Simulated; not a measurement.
**RbSnS: a trial structure relaxed**

The task: take a trial cell of RbSnS to zero force and stress.

Method: DFT PBE, scalar-relativistic, plane waves, PAW.

## Step 1: Starting point

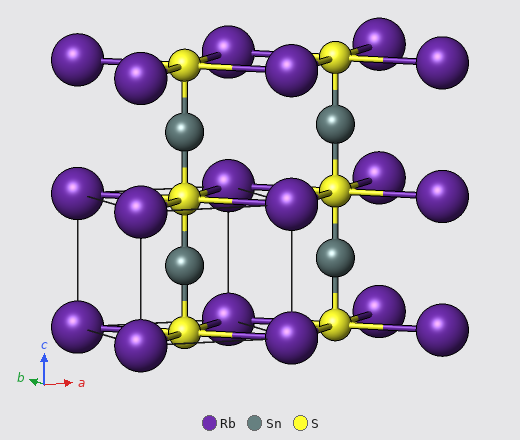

Start, viewed slightly off an axis; rubidium purple, tin teal, sulfur yellow. 2×1×2 cells are drawn. Atoms on the faces are drawn again on the opposite ones.

As a file:

```xyz
3
Lattice="4.8623 0.0000 0.0000 0.0000 4.8623 0.0000 0.0000 0.0000 4.0054" Properties=species:S:1:pos:R:3 pbc="T T T"
Rb    0.0000    0.0000    0.0000
Sn    2.4311    2.4311    2.0027
S     2.4311    2.4311    0.0000
```

The cell is invented: random cell by space group and Wyckoff sites (P4/mmm, No. 123). Lengths come from tabulated atomic sizes and are only a guess.

## Step 2: A first look at the guess

input.yaml reads:

```yaml
crystal:
  lattice:
    - [4.86225546, 0.0, 0.0]
    - [0.0, 4.86225546, 0.0]
    - [0.0, 0.0, 4.0054311]
  atoms:
    - { symbol: Rb, position: [0.0, 0.0, 0.0] }
    - { symbol: Sn, position: [0.5, 0.5, 0.5] }
    - { symbol: S, position: [0.5, 0.5, 0.0] }
basis:
  ecutwfc: 420
kpoints:
  mp_grid: { grid: [4, 4, 4] }
hamiltonian:
  xc: pbe
scf:
  occupations: { method: gaussian, width: 0.1 }
  lower_state_search: "off"
output:
  forces: true
  stress: true
  eigenvalues: true
```

Started as:

```sh
$ dft run input.yaml --threads 1 --pin off --max-ram 2048MiB --backend cpu --events-out ev --progress --plain --runs-dir out
```

The log of the run (excerpt; [...] marks lines left out):

```text
[...]
SCF converged after 6 iterations
Free energy (F): -10189.408836 eV
[...]
E sigma→0 (E₀):  -10189.405920 eV
Entropy (-TS):   -0.005831 eV (-1.944 meV/atom)
Fermi energy:    7.358852 eV
[...]
--- Forces (eV/Å), atoms counted from 1 ---
  atom   1  Rb    -0.00000000    -0.00000000     0.00000000
  atom   2  Sn     0.00000000     0.00000000     0.00000000
  atom   3  S      0.00000000    -0.00000000     0.00000000
[...]
--- Stress (GPa, compression-positive) ---
       -0.817801       0.000000       0.000000
        0.000000      -0.817801       0.000000
        0.000000       0.000000      86.579006
  P = ⅓ Tr σ = 28.3145 GPa (283.145 kbar)
--- Band table (eV; the first three rows and the last of 18) ---
  k-point 0: bands = ["-20.9077", "-16.4648", "-15.2094", "-15.2094", "-14.8307", "-14.8252", "-8.0832", "-5.0464", "-5.0464", "-4.8468", "-0.6739", "1.9182", "1.9182", "3.6531", "8.1587", "8.4693", "10.4844", "10.4844", "11.0758"]
[...]
```

It took 3.5 s on 1 thread of Arm Neoverse V1, shared host; peak memory 0.34 GiB.

The probe gives pressure 28.3 GPa, largest force 0.00 eV/Å, gap on this mesh none (metal). A guess like this is first relaxed loosely on the coarse mesh.

## Step 3: Rough relaxation on the coarse mesh

input.yaml: that of step 2 with these lines changed.

```diff
@@ -22 +22,6 @@
   eigenvalues: true
+relax:
+  adjacent_minimum: "off"
+  f_tol: 0.04
+  max_steps: 70
+  cell: { stress_tol: 0.4 }
```

Started as:

```sh
$ dft run input.yaml --threads 1 --pin off --max-ram 2048MiB --backend cpu --events-out ev --progress --plain --runs-dir out
```

The log of the run:

```text
Warning: RAYON_NUM_THREADS=1 ignored (pool sized by the plan → 1); use --threads N
Engine: dft, aarch64-unknown-linux-gnu
Pseudopotentials: kind: paw
Pseudopotential: Rb, paw, valence charge 9, recommended cutoff 420 eV (normal), Rb.paw
Pseudopotential: Sn, paw, valence charge 14, recommended cutoff 420 eV (normal), Sn.paw
Pseudopotential: S, paw, valence charge 6, recommended cutoff 420 eV (normal), S.paw
Functional definition: PBE
  parameter kappa = 0.804
  parameter beta = 0.06672455060314922
  exchange = pbe_x(kappa = kappa, mu = beta*pi^2/3)
  correlation = pbe_c(beta = beta)
Crystal: 3 atoms, lattice volume = 94.695 Å³
Basis set: ecut = 420 eV, 1857 PW (Γ), exchange–correlation on 72×72×54 points (8 copies of the dense FFT grid, shifted against one another)
Bands: 19, of which v1, the nominal top of the filled ones, is band 15 counted from 1 (14 counted from 0)
Symmetry: 16 space group operations
Space group: P4/mmm (ITA 123), of the structure as read, at distance tolerance 4.6e-5 Å
k-points: 18 of 64
Non-local potential: Rb, projectors of the file, l = 0: 3, l = 1: 2, l = 2: 2
Non-local potential: Sn, projectors of the file, l = 0: 2, l = 1: 2, l = 2: 2, l = 3: 2
Non-local potential: S, projectors of the file, l = 0: 2, l = 1: 2, l = 2: 2
PAW form: soft (Blöchl's): semilocal exchange-correlation on the pseudo side does not see the compensation charge
PAW one-centre angular grid: Rb, 110 points (default); XC on 64 Gauss nodes
PAW one-centre angular grid: Sn, 590 points (default); XC on 64 Gauss nodes
PAW one-centre angular grid: S, 110 points (default); XC on 64 Gauss nodes
Initial density: superposition of atomic densities (neutral atoms: chi_scale 0, normalization atom), corrected by the library's trained network
Initial wavefunctions: pseudopotential atomic-orbital guess
Functional: x = pbe(κ = 0.804, μ = 0.2195149727645171), c = pbe(β = 0.06672455060314922)
SCF iter   1: F=—  HF=-10189.414099 eV  |F-HF|=—  |Δ(HF+E_count)|=         —  Δρ=5.01e-3  dr2=1.63e-2  ethr=1.77e-3  ⟨swp⟩=7.3  Hψ=2154  notcnv=0
preconditioner: auto → LDOS  [insulator: Δε(μ)=0.383 eV  Ē_g=11.509 eV  σ=0.100 eV  W_gap=0.75  n_scr=18 (ndim 8)  ℏωp=15.7 eV  f_vac=0.019  D(μ)=1.16/eV (n_scr^D=4)  ε∞_Penn≈2.9  β→1.0]
SCF iter   2: F=—  HF=-10189.409126 eV  |F-HF|=—  |Δ(HF+E_count)|=   4.97e-3  Δρ=1.37e-3  dr2=1.66e-3  ethr=5.61e-5  ⟨swp⟩=2.1  Hψ=772  notcnv=0
SCF iter   3: F=—  HF=-10189.408643 eV  |F-HF|=—  |Δ(HF+E_count)|=   4.83e-4  Δρ=3.43e-4  dr2=1.34e-4  ethr=5.74e-6  ⟨swp⟩=2.0  Hψ=580  notcnv=0
SCF iter   4: F=—  HF=-10189.408631 eV  |F-HF|=—  |Δ(HF+E_count)|=   1.23e-5  Δρ=8.53e-5  dr2=8.51e-6  ethr=4.63e-7  ⟨swp⟩=2.0  Hψ=583  notcnv=0
SCF iter   5: F=—  HF=-10189.408836 eV  |F-HF|=—  |Δ(HF+E_count)|=   2.05e-4  Δρ=3.60e-5  dr2=1.43e-6  ethr=2.93e-8  ⟨swp⟩=2.0  Hψ=580  notcnv=0
SCF iter   6: F=-10189.408836 eV  HF=-10189.408836 eV  |F-HF|=2.14e-8  |Δ(HF+E_count)|=   5.04e-7  Δρ=5.33e-6  dr2=3.09e-8  ethr=3.45e-10  ⟨swp⟩=7.9  Hψ=2188  notcnv=0
SCF 1 converged in 6 iterations: F = -10189.408836 eV  dr2 = 3.09e-8
relax step   1: F+E_penalty+E_count = -10189.40883571 eV  Δ(F+E_penalty+E_count) = +0.000e0 eV  max|allowed force component| = 3.819e-29 eV/Å  Δτ_max = 0.0000 Å  P = +28.314 GPa  Ω = 94.695 Å³  (6 SCF iters, dr2 threshold 1.00e-7 eV, accepted)
Crystal: 3 atoms, lattice volume = 99.159 Å³
Basis set: ecut = 420 eV, 1923 PW (Γ), exchange–correlation on 72×72×54 points (8 copies of the dense FFT grid, shifted against one another)
Initial density: handed on by an earlier stage of this run
Initial wavefunctions: those handed on with the density
iter 1 solved again at ethr=1.09e-4 eV; its pass at ethr=3.10e-3 eV (dr2=3.15e-2 eV) is discarded
SCF iter   1: F=—  HF=-10191.530087 eV  |F-HF|=—  |Δ(HF+E_count)|=         —  Δρ=4.63e-3  dr2=3.24e-2  ethr=1.09e-4  ⟨swp⟩=1.5  Hψ=2410  notcnv=0
preconditioner: auto → Resta (q_TF=auto, 2.223 Å⁻¹)  ε∞=2.8  [insulator: Δε(μ)=0.312 eV  Ē_g=11.324 eV  σ=0.100 eV  W_gap=0.97  n_scr=18 (ndim 8)  ℏωp=15.4 eV  f_vac=0.017  D(μ)=0.12/eV (n_scr^D=0)  ε∞_Penn≈2.8]
SCF iter   2: F=—  HF=-10191.522462 eV  |F-HF|=—  |Δ(HF+E_count)|=   7.62e-3  Δρ=2.50e-3  dr2=8.92e-3  ethr=1.09e-4  ⟨swp⟩=2.2  Hψ=529  notcnv=0
SCF iter   3: F=—  HF=-10191.520594 eV  |F-HF|=—  |Δ(HF+E_count)|=   1.87e-3  Δρ=5.60e-4  dr2=5.87e-4  ethr=3.08e-5  ⟨swp⟩=1.8  Hψ=408  notcnv=0
SCF iter   4: F=—  HF=-10191.520606 eV  |F-HF|=—  |Δ(HF+E_count)|=   1.25e-5  Δρ=1.99e-4  dr2=5.09e-5  ethr=2.02e-6  ⟨swp⟩=2.1  Hψ=579  notcnv=0
SCF iter   5: F=—  HF=-10191.520850 eV  |F-HF|=—  |Δ(HF+E_count)|=   2.43e-4  Δρ=3.62e-5  dr2=1.67e-6  ethr=1.75e-7  ⟨swp⟩=2.4  Hψ=467  notcnv=0
SCF iter   6: F=-10191.520851 eV  HF=-10191.520851 eV  |F-HF|=1.97e-7  |Δ(HF+E_count)|=   1.41e-6  Δρ=9.78e-6  dr2=1.10e-7  ethr=1.03e-9  ⟨swp⟩=8.6  Hψ=1857  notcnv=0
SCF 2 converged in 6 iterations: F = -10191.520851 eV  dr2 = 1.10e-7
relax step   2: F+E_penalty+E_count = -10191.52085130 eV  Δ(F+E_penalty+E_count) = -2.112e0 eV  max|allowed force component| = 3.979e-29 eV/Å  Δτ_max = 0.0000 Å  P = +19.775 GPa  Ω = 99.159 Å³  energy of the carried Pulay correction = -2.050e-3 eV  (6 SCF iters, dr2 threshold 3.00e-7 eV, accepted)
Crystal: 3 atoms, lattice volume = 103.636 Å³
Basis set: ecut = 420 eV, 2019 PW (Γ), exchange–correlation on 72×72×54 points (8 copies of the dense FFT grid, shifted against one another)
iter 1 solved again at ethr=5.27e-5 eV; its pass at ethr=3.10e-3 eV (dr2=1.53e-2 eV) is discarded
SCF iter   1: F=—  HF=-10192.941857 eV  |F-HF|=—  |Δ(HF+E_count)|=         —  Δρ=3.79e-3  dr2=1.56e-2  ethr=5.27e-5  ⟨swp⟩=1.4  Hψ=2511  notcnv=0
preconditioner: auto → LDOS  [insulator: Δε(μ)=0.224 eV  Ē_g=11.140 eV  σ=0.100 eV  W_gap=0.73  n_scr=18 (ndim 8)  ℏωp=15.0 eV  f_vac=0.022  D(μ)=1.50/eV (n_scr^D=6)  ε∞_Penn≈2.8  β→1.0]
SCF iter   2: F=—  HF=-10192.938058 eV  |F-HF|=—  |Δ(HF+E_count)|=   3.80e-3  Δρ=1.42e-3  dr2=2.58e-3  ethr=5.27e-5  ⟨swp⟩=2.1  Hψ=575  notcnv=0
SCF iter   3: F=—  HF=-10192.937377 eV  |F-HF|=—  |Δ(HF+E_count)|=   6.81e-4  Δρ=2.62e-4  dr2=1.09e-4  ethr=8.89e-6  ⟨swp⟩=2.0  Hψ=585  notcnv=0
SCF iter   4: F=—  HF=-10192.937626 eV  |F-HF|=—  |Δ(HF+E_count)|=   2.49e-4  Δρ=1.36e-4  dr2=1.80e-5  ethr=3.76e-7  ⟨swp⟩=2.0  Hψ=584  notcnv=0
SCF iter   5: F=—  HF=-10192.937620 eV  |F-HF|=—  |Δ(HF+E_count)|=   5.42e-6  Δρ=2.67e-5  dr2=1.10e-6  ethr=6.20e-8  ⟨swp⟩=2.0  Hψ=585  notcnv=0
SCF iter   6: F=-10192.937621 eV  HF=-10192.937621 eV  |F-HF|=2.28e-8  |Δ(HF+E_count)|=   5.67e-7  Δρ=6.21e-6  dr2=7.38e-8  ethr=1.03e-9  ⟨swp⟩=7.3  Hψ=1757  notcnv=0
SCF 3 converged in 6 iterations: F = -10192.937621 eV  dr2 = 7.38e-8
relax step   3: F+E_penalty+E_count = -10192.93762105 eV  Δ(F+E_penalty+E_count) = -1.417e0 eV  max|allowed force component| = 6.258e-29 eV/Å  Δτ_max = 0.0000 Å  P = +12.623 GPa  Ω = 103.636 Å³  energy of the carried Pulay correction = -4.060e-3 eV  (6 SCF iters, dr2 threshold 3.00e-7 eV, accepted)
[... from here on, the SCF cycles and remarks between the steps are left out ...]
relax step   4: F+E_penalty+E_count = -10193.82798810 eV  Δ(F+E_penalty+E_count) = -8.904e-1 eV  max|allowed force component| = 3.201e-29 eV/Å  Δτ_max = 0.0000 Å  P = +7.372 GPa  Ω = 107.815 Å³  energy of the carried Pulay correction = -5.955e-3 eV  (6 SCF iters, dr2 threshold 3.00e-7 eV, accepted)
relax step   5: F+E_penalty+E_count = -10194.34576063 eV  Δ(F+E_penalty+E_count) = -5.178e-1 eV  max|allowed force component| = 1.650e-29 eV/Å  Δτ_max = 0.0000 Å  P = +3.631 GPa  Ω = 111.266 Å³  energy of the carried Pulay correction = -7.641e-3 eV  (6 SCF iters, dr2 threshold 3.00e-7 eV, accepted)
relax step   6: F+E_penalty+E_count = -10194.60928917 eV  Δ(F+E_penalty+E_count) = -2.635e-1 eV  max|allowed force component| = 1.611e-29 eV/Å  Δτ_max = 0.0000 Å  P = +1.233 GPa  Ω = 112.596 Å³  energy of the carried Pulay correction = -8.801e-3 eV  (7 SCF iters, dr2 threshold 3.00e-7 eV, accepted)
relax step   7: F+E_penalty+E_count = -10194.68463048 eV  Δ(F+E_penalty+E_count) = -7.534e-2 eV  max|allowed force component| = 2.768e-29 eV/Å  Δτ_max = 0.0000 Å  P = +0.140 GPa  Ω = 111.970 Å³  energy of the carried Pulay correction = -9.319e-3 eV  (7 SCF iters, dr2 threshold 3.00e-7 eV, accepted)
relax step   8: F+E_penalty+E_count = -10194.68808622 eV  Δ(F+E_penalty+E_count) = -3.456e-3 eV  max|allowed force component| = 1.979e-29 eV/Å  Δτ_max = 0.0000 Å  P = +0.009 GPa  Ω = 111.478 Å³  energy of the carried Pulay correction = -9.353e-3 eV  (5 SCF iters, dr2 threshold 3.00e-7 eV, accepted)
relax step   9: F+E_penalty+E_count = -10194.72610620 eV  Δ(F+E_penalty+E_count) = -3.802e-2 eV  max|allowed force component| = 2.952e-29 eV/Å  Δτ_max = 0.0000 Å  P = +0.441 GPa  Ω = 111.478 Å³  stress off target by 1.30e0 GPa  SCF on the basis re-selected at this cell (its energy is not comparable with the rows above)  (6 SCF iters)
relax step  10: F+E_penalty+E_count = -10194.73220611 eV  Δ(F+E_penalty+E_count) = -6.100e-3 eV  max|allowed force component| = 3.777e-28 eV/Å  Δτ_max = 0.0000 Å  P = +0.114 GPa  Ω = 112.577 Å³  energy of the carried Pulay correction = -9.272e-5 eV  (5 SCF iters, dr2 threshold 3.00e-7 eV, accepted)
iter 1 solved again at ethr=3.82e-7 eV; its pass at ethr=3.10e-3 eV (dr2=1.11e-4 eV) is discarded
SCF iter   1: F=—  HF=-10194.732179 eV  |F-HF|=—  |Δ(HF+E_count)|=         —  Δρ=1.50e-5  dr2=2.51e-7  ethr=3.82e-7  ⟨swp⟩=3.7  Hψ=2963  notcnv=0
preconditioner: auto → LDOS  [metal: Δε(μ)=0.082 eV  Ē_g=10.268 eV  σ=0.100 eV  W_gap=0.44  n_scr=18 (ndim 8)  ℏωp=14.4 eV  f_vac=0.017  D(μ)=2.41/eV (n_scr^D=18)  β→1.0]
SCF iter   2: F=—  HF=-10194.732295 eV  |F-HF|=—  |Δ(HF+E_count)|=   1.16e-4  Δρ=7.50e-6  dr2=5.61e-8  ethr=8.64e-10  ⟨swp⟩=2.6  Hψ=646  notcnv=0
SCF iter   3: F=—  HF=-10194.732295 eV  |F-HF|=—  |Δ(HF+E_count)|=   9.19e-9  Δρ=3.12e-6  dr2=1.50e-8  ethr=1.93e-10  ⟨swp⟩=2.0  Hψ=580  notcnv=0
SCF iter   4: F=-10194.732295 eV  HF=-10194.732295 eV  |F-HF|=3.24e-10  |Δ(HF+E_count)|=   1.13e-9  Δρ=1.07e-6  dr2=1.56e-9  ethr=6.62e-12  ⟨swp⟩=5.4  Hψ=1832  notcnv=0
SCF 11 converged in 4 iterations: F = -10194.732295 eV  dr2 = 1.56e-9
relax step  11: F+E_penalty+E_count = -10194.73229518 eV  Δ(F+E_penalty+E_count) = -8.907e-5 eV  max|allowed force component| = 3.875e-28 eV/Å  Δτ_max = 0.0000 Å  P = +0.113 GPa  Ω = 112.577 Å³  stress off target by 3.11e-1 GPa  SCF on the basis re-selected at this cell (its energy is not comparable with the rows above)  (4 SCF iters)
basis re-selected at this cell: Δ(F+E_penalty+E_count) = -8.907e-5 eV, ΔP = -0.001 GPa vs the last step (what re-selecting the basis moved, of the pressure what is left beyond the Pulay correction that the steps carried, after the strain that the cell walked since its last selection, with what the two solves' SCF thresholds leave and, on support functions, any second-order correction that the steps lacked; it is no measure of the basis error at this ecutwfc). This SCF's stress stands 3.11e-1 GPa from its target on what of the cell is left free (relax.cell.stress_tol is 4.00e-1 GPa) and its largest allowed force component is 3.88e-28 eV/Å (relax.f_tol is 4.00e-2 eV/Å): within both
SCF converged after 4 iterations
Free energy (F): -10194.732295 eV
Harris-Foulkes:  -10194.732295 eV  (|F-HF|=3.24e-10)
Internal energy: -10194.720237 eV  (E = F + TS)
E sigma→0 (E₀):  -10194.726266 eV
Entropy (-TS):   -0.012058 eV (-4.019 meV/atom)
Fermi energy:    4.955276 eV
--- Per-component energies (eV) ---
  E_band       = -251.739246
  E_kinetic    = 484.186234
  E_local      = -2019.278524  (includes V_loc(G=0)·N_el)
  E_nonlocal   = 169.236628
  E_hartree    = 914.073709
  E_xc         = -609.554407
  E_vxc        = -319.176384  (∫ρ·V_xc dr)
  E_paw        = -7353.165011  (= ΣΔE_a)
  E_vpaw       = -394.855069  (= ΣTr[D̂ρ^β])
  E_aug_tail   = 0.000000  (compensation charges beyond the density's cutoff)
  E_ewald      = -1780.218865
  E_smearing   = -0.012058  (= −TS)
  E_closure    = 0.000000  (closes the sum)
  Σ components = -10194.732295   (vs F -10194.732295, Δ=0.00e0)
--- Forces (eV/Å), atoms counted from 1 ---
  atom   1  Rb    -0.00000000     0.00000000     0.00000000
  atom   2  Sn     0.00000000     0.00000000     0.00000000
  atom   3  S     -0.00000000    -0.00000000     0.00000000
  max |Σ_I F_I| component: 4.66e-28 eV/Å
--- Stress (GPa, compression-positive) ---
        0.013472       0.000000      -0.000000
        0.000000       0.013472      -0.000000
       -0.000000      -0.000000       0.310853
  P = ⅓ Tr σ = 0.1126 GPa (1.126 kbar)
--- Band table (eV; the first three rows and the last of 18) ---
  k-point 0: bands = ["-22.0540", "-16.9135", "-16.8858", "-16.8844", "-16.8580", "-16.8580", "-7.8370", "-6.2632", "-6.1485", "-6.1485", "-1.1483", "0.1063", "2.5481", "2.5481", "6.9260", "6.9260", "7.1786", "7.6897", "10.0380"]
  k-point 1: bands = ["-22.0535", "-16.9061", "-16.8858", "-16.8844", "-16.8584", "-16.8584", "-7.7765", "-6.2994", "-6.1454", "-6.1454", "-2.4417", "2.2295", "2.7115", "2.7115", "6.1842", "6.1842", "7.6895", "7.9383", "8.8771"]
  k-point 2: bands = ["-22.0530", "-16.8987", "-16.8858", "-16.8844", "-16.8588", "-16.8588", "-7.7081", "-6.3414", "-6.1422", "-6.1422", "-3.0795", "2.9161", "2.9161", "4.6011", "5.5737", "5.5737", "6.6200", "8.3293", "8.8733"]
  k-point 17: bands = ["-22.0421", "-16.8966", "-16.8880", "-16.8778", "-16.8599", "-16.8599", "-7.6465", "-6.2828", "-6.2828", "-6.2632", "-2.7450", "2.6018", "2.6018", "3.7930", "3.7930", "5.1594", "7.5244", "8.6038", "10.2870"]
--- Relaxed structure (9 steps of the walk, 9 accepted, 2 SCFs on fresh bases) ---
  F+E_penalty+E_count = -10194.73229518 eV   max|allowed force component| = 3.875e-28 eV/Å   (the final SCF, on the basis selected at the relaxed cell)
  cell:  # Å, volume = 112.5774 Å³
    - [4.638320082383547, -3.852162448956196e-34, 0.0]
    - [-3.852162448956196e-34, 4.638320082383547, 0.0]
    - [0.0, 0.0, 5.232748646637106]
  atoms:
    - { symbol: Rb, position: [-1.1111246788294488e-35, -5.286464964549742e-37, 0.0] }
    - { symbol: Sn, position: [0.5, 0.5, 0.5000000000000001] }
    - { symbol: S, position: [0.5, 0.5, 0.0] }
```

It took 30 s on 1 thread of Arm Neoverse V1, shared host; peak memory 0.37 GiB.

Step by step:

| step | energy from step 1 (eV/cell) | largest force component (eV/Å) | pressure (GPa) | volume (Å³) |
| --- | --- | --- | --- | --- |
| 1 | 0.0000 | 0.0000 | 28.31 | 94.69 |
| 2 | -2.1120 | 0.0000 | 19.77 | 99.16 |
| 3 | -3.5288 | 0.0000 | 12.62 | 103.64 |
| 4 | -4.4192 | 0.0000 | 7.37 | 107.81 |
| 5 | -4.9369 | 0.0000 | 3.63 | 111.27 |
| 6 | -5.2005 | 0.0000 | 1.23 | 112.60 |
| 7 | -5.2758 | 0.0000 | 0.14 | 111.97 |
| 8 | -5.2792 | 0.0000 | 0.01 | 111.48 |
| 9 | -5.3173 | 0.0000 | 0.44 | 111.48 |
| 10 | -5.3234 | 0.0000 | 0.11 | 112.58 |
| 11 | -5.3235 | 0.0000 | 0.11 | 112.58 |

Step 1 is the start. Steps 9, 11 each repeat the geometry before them on a plane-wave basis chosen anew, so the energy can jump there without any move.

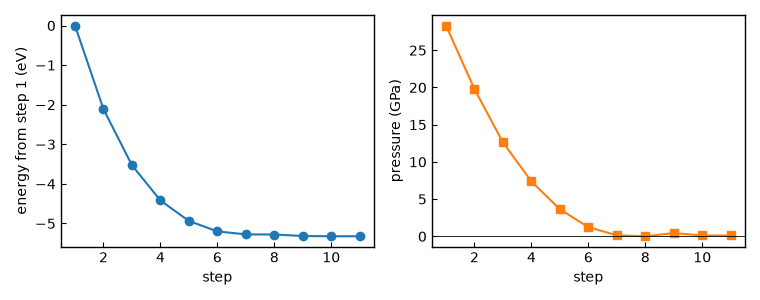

Energy and pressure along the relaxation.

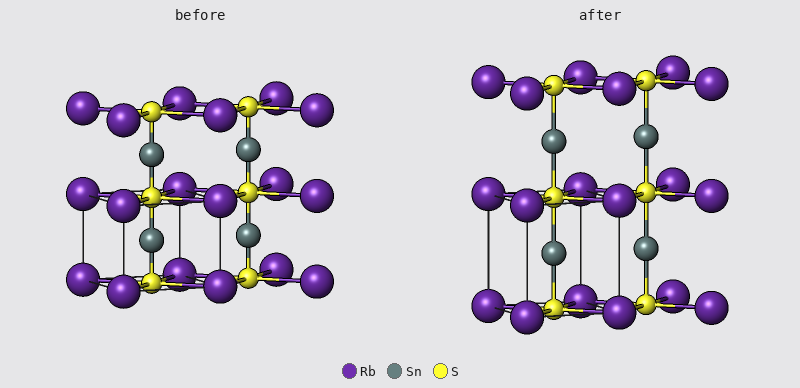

The structure before (left) and after (right) the relaxation, drawn at the same scale.

|  | before | after | change |
| --- | --- | --- | --- |
| a (Å) | 4.862 | 4.638 | -4.6 % |
| b (Å) | 4.862 | 4.638 | -4.6 % |
| c (Å) | 4.005 | 5.233 | +30.6 % |
| volume (Å³/atom) | 31.56 | 37.53 | +18.9 % |
| shortest distance (Å) | 2.003 | 2.616 | +30.6 % |
| space group (0.01 Å) | P4/mmm | P4/mmm | same |

Forces and stress were held to the start's 16 operations: a distortion of lower symmetry was not tested.

(Part 1 of 2 ends here.)
